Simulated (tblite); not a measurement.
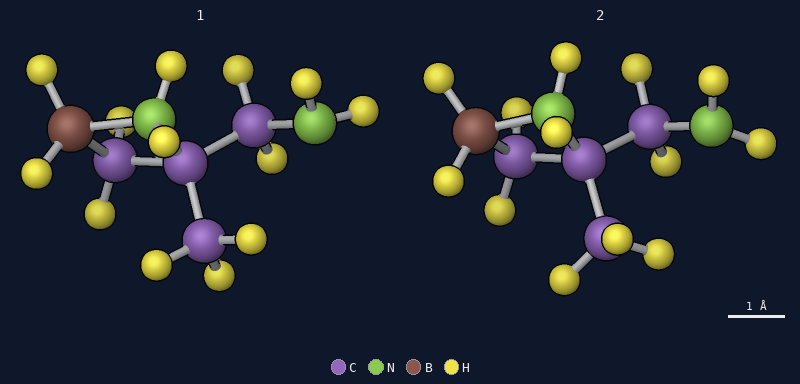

Two geometries of C₄H₁₃BN₂, drawn at one scale. One is the start of a relaxation, the other its converged end. A ball-and-stick model, seen face on.

The calculation used tblite, GFN2-xTB geometry optimisation, gas phase. 

Q: Which geometry has the lower energy?

A: Structure 1 is the relaxed one. The energy falls by 80.7 kJ/mol in 96 geometry steps. The largest move after the best rigid fit is that of an H atom, 0.88 Å. Largest moves by element: H 0.88 Å, B 0.13 Å, N 0.12 Å, C 0.11 Å. Among the contacts that change: B–N 1.542 → 1.661 Å, C–N 1.426 → 1.490 Å, B–C 1.580 → 1.637 Å, C–H 1.117 → 1.092 Å. Bond angles that change, for instance: B–N–H 109.5° → 119.4°, H–N–H 116.9° → 107.4°, C–C–N 116.7° → 109.1°. Groups turn about C–C by about 50°, C–N by about 20°.

The GFN2-xTB geometry optimisation behind this (20 atoms in its input) took 1 s of wall time on one thread of Arm Neoverse N1, with a peak memory of 0.18 GiB. The host was shared with other jobs, which can slow a run.
